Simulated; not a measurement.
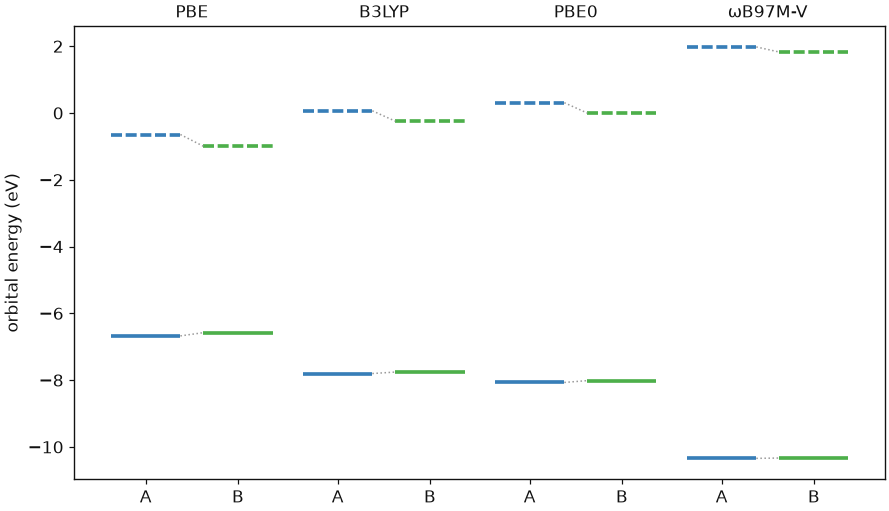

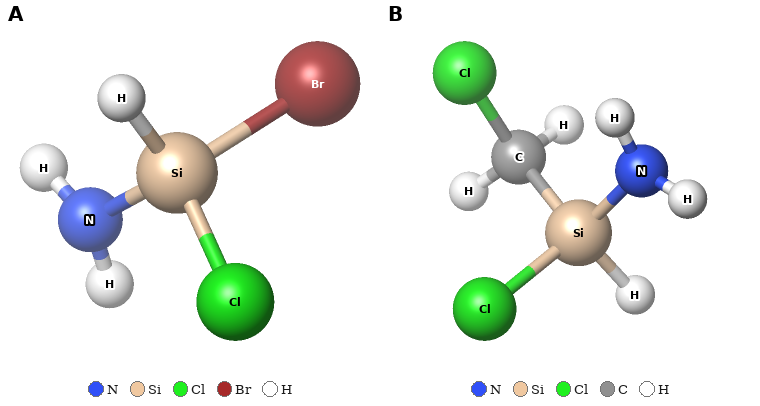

One change: A, SiNH₃BrCl (SMILES N[Si@@H](Cl)Br), becomes B, CH₅Cl₂NSi (SMILES N[Si@@H](Cl)CCl). Br on Si is replaced by CH₂Cl (bound through C). HOMO (solid) and LUMO (dashed) computed in def2-TZVPP at PBE0-D4/def2-TZVP geometries, both minima by their frequencies, gas phase. Empty levels above zero depend strongly on the basis.

What does the change do to HOMO and LUMO?

PBE: the HOMO rises by 0.10 eV, the LUMO falls by 0.35 eV, and the separation goes from 6.03 to 5.58 eV. B3LYP: the HOMO rises by 0.04 eV, the LUMO falls by 0.31 eV, and the separation goes from 7.87 to 7.51 eV. PBE0: the HOMO rises by 0.06 eV, the LUMO falls by 0.31 eV, and the separation goes from 8.38 to 8.01 eV. ωB97M-V: the HOMO hardly moves, the LUMO falls by 0.15 eV, and the separation goes from 12.32 to 12.16 eV.

Do the functionals agree on the effect?

They agree on the direction for both levels; the HOMO shift lies between 0.01 and 0.10 eV and the LUMO shift between −0.35 and −0.15 eV, while the separations themselves differ by up to 6.6 eV between functionals.

Caveats: one conformer of each flexible molecule.
